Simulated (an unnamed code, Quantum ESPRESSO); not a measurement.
# Lattice dynamics of BN (P6_3/mmc) in two programs

How does BN (P6_3/mmc) vibrate, and is this structure a minimum?

Program: Quantum ESPRESSO 7.5. Level of theory: DFT LDA, scalar-relativistic, plane waves, PseudoDojo norm-conserving pseudopotentials. Results are calculated unless marked as measured.

The database entry behind the starting cell differs from later determinations by our own check (about 0.3 % short, minor phase), so it need not match the best structure at ambient conditions.

## Step 1: Starting point

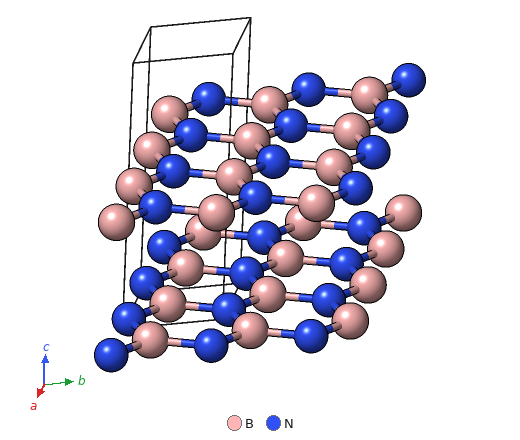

Start, viewed slightly off an axis; boron pink, nitrogen blue. 4×3×1 cells are drawn.

## Step 2: A probe with smearing

A cheap run with smearing and empty bands tells whether the crystal has a gap, which decides between fixed occupations and smearing later on.

File probe.in:

```
&CONTROL
  calculation = 'scf'
  prefix      = 'x'
  outdir      = './tmp'
  pseudo_dir  = './pseudo'
  tprnfor     = .true.
  tstress     = .true.
  verbosity   = 'high'
/
&SYSTEM
  ibrav       = 4
  celldm(1)   = 4.72098939
  celldm(3)   = 2.65614993
  nat         = 4
  ntyp        = 2
  ecutwfc     = 72.0
  occupations = 'smearing'
  smearing    = 'gaussian'
  degauss     = 0.01
/
&ELECTRONS
  conv_thr         = 1.0d-07
  mixing_beta      = 0.7
  electron_maxstep = 100
/
ATOMIC_SPECIES
 B      10.8100  B.upf
 N      14.0070  N.upf
ATOMIC_POSITIONS crystal
 B      0.333333330   0.666666670   0.250000000
 B      0.666666670   0.333333330   0.750000000
 N      0.333333330   0.666666670   0.750000000
 N      0.666666670   0.333333330   0.250000000
K_POINTS automatic
 9 9 4 0 0 0
```

Started as:

```sh
$ OMP_NUM_THREADS=1 mpirun -n 4 pw.x -nk 4 -in probe.in > probe.out
```

The log of the run:

```text
[banners, grids, parts of the stress and lines that vanish by symmetry left out]
Program PWSCF v.7.5
     bravais-lattice index     =            4
     lattice parameter (alat)  =       4.7210  a.u.
[...]
kinetic-energy cutoff     =      72.0000  Ry
     charge density cutoff     =     288.0000  Ry
     scf convergence threshold =      1.0E-07
[...]
Exchange-correlation= SLA  PW   NOGX NOGC
                           (   1   4   0   0   0   0   0)
[...]
24 Sym. Ops., with inversion, found (12 have fractional translation)
[...]
(     0          1          0      )
                  (     0          0          1      )
[...]
(  0.0000000  1.0000000  0.0000000 )
                  (  0.0000000  0.0000000  1.0000000 )
[...]
(     0         -1          0      )       ( -0.0000000 )
[...]
(  0.0000000  0.0000000  1.0000000 )
[...]
number of k points=    36  Gaussian smearing, width (Ry)=  0.0100
[...]
c_bands:  1 eigenvalues not converged
     c_bands:  2 eigenvalues not converged
[...]
End of self-consistent calculation
[...]
the Fermi energy is     6.8405 ev
!    total energy              =     -53.68448827 Ry
[...]
convergence has been achieved in   9 iterations
[...]
atom    1 type  1   force =     0.00000000    0.00000000    0.00000000
     atom    2 type  1   force =     0.00000000    0.00000000   -0.00000000
     atom    3 type  2   force =    -0.00000000    0.00000000    0.00000000
     atom    4 type  2   force =     0.00000000    0.00000000   -0.00000000
[...]
Total force =     0.000000     Total SCF correction =     0.000000
[...]
total   stress  (Ry/bohr**3)                   (kbar)     P=      -35.53
[...]
XML data file, charge density, pseudopotentials, collected wavefunctions

   JOB DONE.
```

Run time: 8.1 s. Hardware: 4 MPI ranks of Intel Xeon Platinum 8175M at 2.50GHz (Skylake/Cascade Lake), shared host; 31 s of CPU time.

Numbers from this step:

```
volume per atom   : 8.967 Å³
pressure          : -3.553 GPa
gap on the k-mesh : 4.258 eV
```

A gap of 4.3 eV opens on this mesh, so the crystal is taken as an insulator; the start stands at -3.6 GPa.

## Step 3: Relaxation

Frequencies change by per cents with a per cent of volume, so the structure is first brought to rest at this level of theory.

File relax.in:

```
&CONTROL
  calculation   = 'vc-relax'
  prefix        = 'x'
  outdir        = './tmp'
  pseudo_dir    = './pseudo'
  tprnfor       = .true.
  tstress       = .true.
  forc_conv_thr = 2.0d-05
  etot_conv_thr = 1.0d-07
  nstep         = 40
/
&SYSTEM
  ibrav       = 4
  celldm(1)   = 4.72098939
  celldm(3)   = 2.65614993
  nat         = 4
  ntyp        = 2
  ecutwfc     = 72.0
  occupations = 'fixed'
  nbnd        = 10
/
&ELECTRONS
  conv_thr         = 1.0d-11
  mixing_beta      = 0.7
  electron_maxstep = 100
/
&IONS
/
&CELL
  press_conv_thr = 0.1
/
ATOMIC_SPECIES
 B      10.8100  B.upf
 N      14.0070  N.upf
ATOMIC_POSITIONS crystal
 B      0.333333330   0.666666670   0.250000000
 B      0.666666670   0.333333330   0.750000000
 N      0.333333330   0.666666670   0.750000000
 N      0.666666670   0.333333330   0.250000000
K_POINTS automatic
 9 9 4 0 0 0
```

Started as:

```sh
$ OMP_NUM_THREADS=1 mpirun -n 4 pw.x -nk 4 -in relax.in > relax.out
```

The log of the run:

```text
[banners, grids, parts of the stress and lines that vanish by symmetry left out]
[banner, memory and clock lines left out]
Program PWSCF v.7.5

[...]
kinetic-energy cutoff     =      72.0000  Ry
     charge density cutoff     =     288.0000  Ry
     scf convergence threshold =      1.0E-11
[...]
energy convergence thresh.=      1.0E-07
     force convergence thresh. =      2.0E-05
     press convergence thresh. =      1.0E-01
     Exchange-correlation= SLA  PW   NOGX NOGC
                           (   1   4   0   0   0   0   0)
[...]
24 Sym. Ops., with inversion, found (12 have fractional translation)
[...]
number of k points=    36
[...]
End of self-consistent calculation
[...]
highest occupied, lowest unoccupied level (ev):     4.4935    8.7507
!    total energy              =     -53.68448831 Ry
[...]
convergence has been achieved in  19 iterations
[...]
atom    1 type  1   force =     0.00000000    0.00000000   -0.00000000
     atom    2 type  1   force =     0.00000000    0.00000000    0.00000000
     atom    3 type  2   force =     0.00000000    0.00000000   -0.00000000
     atom    4 type  2   force =     0.00000000    0.00000000    0.00000000
     Total force =     0.000000     Total SCF correction =     0.000000
[...]
total   stress  (Ry/bohr**3)                   (kbar)     P=      -35.82
[...]
number of bfgs steps    =   0
[...]
CELL_PARAMETERS (alat=  4.72098939)
[...]
ATOMIC_POSITIONS (crystal)
B                0.3333333300        0.6666666700        0.2500000000
B                0.6666666700        0.3333333300        0.7500000000
N                0.3333333300        0.6666666700        0.7500000000
N                0.6666666700        0.3333333300        0.2500000000
[...]
New effective cutoffs (rho, wfc):  292.15   73.17
[...]
End of self-consistent calculation
[...]
highest occupied, lowest unoccupied level (ev):     4.6600    8.9571
!    total energy              =     -53.68459334 Ry
[...]
convergence has been achieved in  10 iterations
[...]
atom    1 type  1   force =     0.00000000    0.00000000    0.00000000
     atom    2 type  1   force =    -0.00000000   -0.00000000   -0.00000000
     atom    3 type  2   force =    -0.00000000    0.00000000   -0.00000000
     atom    4 type  2   force =     0.00000000   -0.00000000    0.00000000
     Total force =     0.000000     Total SCF correction =     0.000000
[...]
total   stress  (Ry/bohr**3)                   (kbar)     P=       25.69
[...]
number of bfgs steps    =   1
[...]
CELL_PARAMETERS (alat=  4.72098939)
[...]
ATOMIC_POSITIONS (crystal)
[...]
New effective cutoffs (rho, wfc):  290.25   72.62
[...]
End of self-consistent calculation
[...]
highest occupied, lowest unoccupied level (ev):     4.6037    8.8800
!    total energy              =     -53.68488388 Ry
[...]
convergence has been achieved in  10 iterations
[...]
atom    1 type  1   force =     0.00000000    0.00000000    0.00000000
     atom    2 type  1   force =    -0.00000000   -0.00000000   -0.00000000
     atom    3 type  2   force =    -0.00000000    0.00000000   -0.00000000
     atom    4 type  2   force =     0.00000000   -0.00000000    0.00000000
     Total force =     0.000000     Total SCF correction =     0.000000
[...]
number of bfgs steps    =   6
[...]
highest occupied, lowest unoccupied level (ev):     4.8229    9.0757
!    total energy              =     -53.68513196 Ry
[...]
convergence has been achieved in   9 iterations
[...]
Total force =     0.000000     Total SCF correction =     0.000000
[...]
total   stress  (Ry/bohr**3)                   (kbar)     P=       -2.08
[...]
number of bfgs steps    =   7
[...]
highest occupied, lowest unoccupied level (ev):     4.9375    9.1811
!    total energy              =     -53.68516090 Ry
[...]
convergence has been achieved in   9 iterations
[...]
Total force =     0.000000     Total SCF correction =     0.000000
[...]
total   stress  (Ry/bohr**3)                   (kbar)     P=        0.03
[...]
number of bfgs steps    =   8
[...]
New effective cutoffs (rho, wfc):  306.01   76.89
[...]
highest occupied, lowest unoccupied level (ev):     4.9302    9.1743
!    total energy              =     -53.68516103 Ry
[...]
convergence has been achieved in   6 iterations
[...]
Total force =     0.000000     Total SCF correction =     0.000000
[...]
total   stress  (Ry/bohr**3)                   (kbar)     P=       -0.03
[...]
number of bfgs steps    =   9
[...]
small trust_radius: resetting bfgs history
[...]
CELL_PARAMETERS (alat=  4.72098939)
[...]
ATOMIC_POSITIONS (crystal)
[...]
New effective cutoffs (rho, wfc):  306.01   76.89
[...]
End of self-consistent calculation
[...]
highest occupied, lowest unoccupied level (ev):     4.9303    9.1745
!    total energy              =     -53.68516103 Ry
[...]
convergence has been achieved in   5 iterations
[...]
atom    1 type  1   force =     0.00000000    0.00000000   -0.00000000
     atom    2 type  1   force =    -0.00000000   -0.00000000   -0.00000000
     atom    3 type  2   force =     0.00000000   -0.00000000    0.00000000
     atom    4 type  2   force =    -0.00000000    0.00000000   -0.00000000
     Total force =     0.000000     Total SCF correction =     0.000000
[...]
total   stress  (Ry/bohr**3)                   (kbar)     P=        0.02
[...]
bfgs converged in  11 scf cycles and  10 bfgs steps
[...]
End of BFGS Geometry Optimization
     Final enthalpy           =     -53.6851610323 Ry
     File ./tmp/x.bfgs deleted, as requested
[...]
CELL_PARAMETERS (alat=  4.72098939)
[...]
ATOMIC_POSITIONS (crystal)
[...]
N                0.3333333300        0.6666666700        0.7500000000
N                0.6666666700        0.3333333300        0.2500000000
[...]
Final scf calculation at the relaxed structure.
[...]
kinetic-energy cutoff     =      72.0000  Ry
     charge density cutoff     =     288.0000  Ry
     scf convergence threshold =      1.0E-13
[...]
press convergence thresh. =      1.0E-01
     Exchange-correlation= SLA  PW   NOGX NOGC
                           (   1   4   0   0   0   0   0)
[...]
24 Sym. Ops., with inversion, found (12 have fractional translation)
[...]
number of k points=    36
[...]
c_bands:  1 eigenvalues not converged
     c_bands:  1 eigenvalues not converged
[...]
End of self-consistent calculation
[...]
highest occupied, lowest unoccupied level (ev):     4.9304    9.1749
!    total energy              =     -53.68481363 Ry
[...]
convergence has been achieved in  14 iterations
[...]
atom    1 type  1   force =    -0.00000000   -0.00000000   -0.00000000
     atom    2 type  1   force =     0.00000000    0.00000000    0.00000000
     atom    3 type  2   force =     0.00000000    0.00000000    0.00000000
     atom    4 type  2   force =     0.00000000    0.00000000    0.00000000
     Total force =     0.000000     Total SCF correction =     0.000000
[...]
total   stress  (Ry/bohr**3)                   (kbar)     P=       -2.36
[...]
XML data file, charge density, pseudopotentials, collected wavefunctions
```

Elapsed: 52 s, on 4 MPI ranks.

Step by step:

| step | energy less that of the first step (eV) | largest force (eV/Å) | pressure (GPa) | volume (Å³) |
| --- | --- | --- | --- | --- |
| 1 | 0.0000 | 0.0000 | -3.58 | 35.87 |
| 2 | -0.0014 | 0.0000 | 2.57 | 35.21 |
| 3 | -0.0054 | 0.0000 | -0.31 | 35.44 |
| 4 | -0.0059 | 0.0000 | -0.43 | 35.38 |
| 5 | -0.0064 | 0.0000 | -0.46 | 35.31 |
| 6 | -0.0070 | 0.0000 | -0.43 | 35.19 |
| 7 | -0.0079 | 0.0000 | -0.35 | 35.01 |
| 8 | -0.0088 | 0.0000 | -0.21 | 34.73 |
| 9 | -0.0092 | 0.0000 | 0.00 | 34.37 |
| 10 | -0.0092 | 0.0000 | 0.00 | 34.39 |
| 11 | -0.0092 | 0.0000 | 0.00 | 34.39 |
| 12 | -0.0044 | 0.0000 | -0.24 | 34.39 |

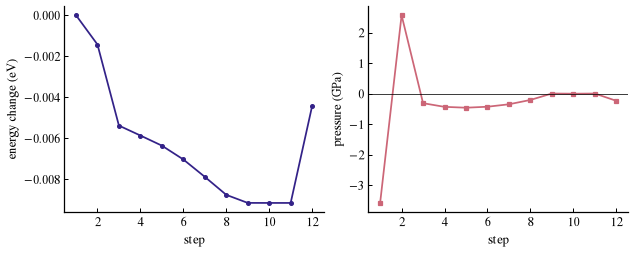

Energy and pressure along the relaxation.

| conventional cell, symmetrised | before | after | change |
| --- | --- | --- | --- |
| a (Å) | 2.498 | 2.488 | -0.4 % |
| b (Å) | 2.498 | 2.488 | -0.4 % |
| c (Å) | 6.636 | 6.415 | -3.3 % |
| volume (Å³/atom) | 8.97 | 8.60 | -4.1 % |

Final coordinates:

```cif
data_structure
_symmetry_space_group_name_H-M 'P 1'
_symmetry_Int_Tables_number 1
_cell_length_a 2.4879
_cell_length_b 2.4879
_cell_length_c 6.4154
_cell_angle_alpha 90.000
_cell_angle_beta 90.000
_cell_angle_gamma 120.000
_cell_volume 34.39
loop_
_atom_site_label
_atom_site_type_symbol
_atom_site_fract_x
_atom_site_fract_y
_atom_site_fract_z
_atom_site_occupancy
B1 B 0.33333 0.66667 0.25000 1
B2 B 0.66667 0.33333 0.75000 1
N3 N 0.33333 0.66667 0.75000 1
N4 N 0.66667 0.33333 0.25000 1
```

The last row of the table of steps is pw.x's closing run on a basis chosen anew for the final cell, so its energy can jump.

Numbers from this step:

- volume per atom: 8.597 Å³
- pressure: -0.236 GPa
- gap on the k-mesh: 4.244 eV

The volume changes by -4.1 % from the cell with which this run began.

## Step 4: Ground state

Perturbation theory inherits every error of the wavefunctions, so the threshold is set near the limit of the arithmetic. With a gap, occupations are fixed, which also allows the response to an electric field.

File scf.in:

```
&CONTROL
  calculation = 'scf'
  prefix      = 'x'
  outdir      = './tmp'
  pseudo_dir  = './pseudo'
  tprnfor     = .true.
  tstress     = .true.
/
&SYSTEM
  ibrav       = 4
  celldm(1)   = 4.70148655
  celldm(3)   = 2.57860263
  nat         = 4
  ntyp        = 2
  ecutwfc     = 72.0
  occupations = 'fixed'
  nbnd        = 10
/
&ELECTRONS
  conv_thr         = 1.0d-12
  mixing_beta      = 0.7
  electron_maxstep = 100
/
ATOMIC_SPECIES
 B      10.8100  B.upf
 N      14.0070  N.upf
ATOMIC_POSITIONS crystal
 B      0.333333333   0.666666667   0.250000000
 B      0.666666667   0.333333333   0.750000000
 N      0.333333333   0.666666667   0.750000000
 N      0.666666667   0.333333333   0.250000000
K_POINTS automatic
 9 9 4 0 0 0
```

Started as:

```sh
$ OMP_NUM_THREADS=1 mpirun -n 4 pw.x -nk 4 -in scf.in > scf.out
```

The log of the run:

```text
[banners, grids, parts of the stress and lines that vanish by symmetry left out]
[banner, memory and clock lines left out]
Program PWSCF v.7.5

[...]
kinetic-energy cutoff     =      72.0000  Ry
     charge density cutoff     =     288.0000  Ry
     scf convergence threshold =      1.0E-12
[...]
Exchange-correlation= SLA  PW   NOGX NOGC
                           (   1   4   0   0   0   0   0)
[...]
24 Sym. Ops., with inversion, found (12 have fractional translation)
[...]
number of k points=    36
[...]
End of self-consistent calculation
[...]
highest occupied, lowest unoccupied level (ev):     4.9304    9.1749
!    total energy              =     -53.68481365 Ry
[...]
convergence has been achieved in  20 iterations
[...]
atom    1 type  1   force =    -0.00000000   -0.00000000   -0.00000000
     atom    2 type  1   force =     0.00000000    0.00000000   -0.00000000
     atom    3 type  2   force =     0.00000000    0.00000000    0.00000000
     atom    4 type  2   force =    -0.00000000   -0.00000000    0.00000000
     Total force =     0.000000     Total SCF correction =     0.000000
[...]
total   stress  (Ry/bohr**3)                   (kbar)     P=       -2.36
[...]
XML data file, charge density, pseudopotentials, collected wavefunctions
```

It took 11 s on 4 MPI ranks; 44 s of CPU time.

The cell stands at -0.24 GPa, close enough for stiff modes, while soft ones can move.

(Part 1 of 4 ends here.)

[Host names and launcher messages were left out of these logs when they were recorded.]

[Logs are printed without paths, hosts, clocks, repeated set-up lines and the standing remarks that a program may print on its own settings, such as how far it seeks lower states.]

[Hosts, paths, dates, database ids (printed as entryN), source tags and the programs' standing remarks are cut or masked in the printed files.]
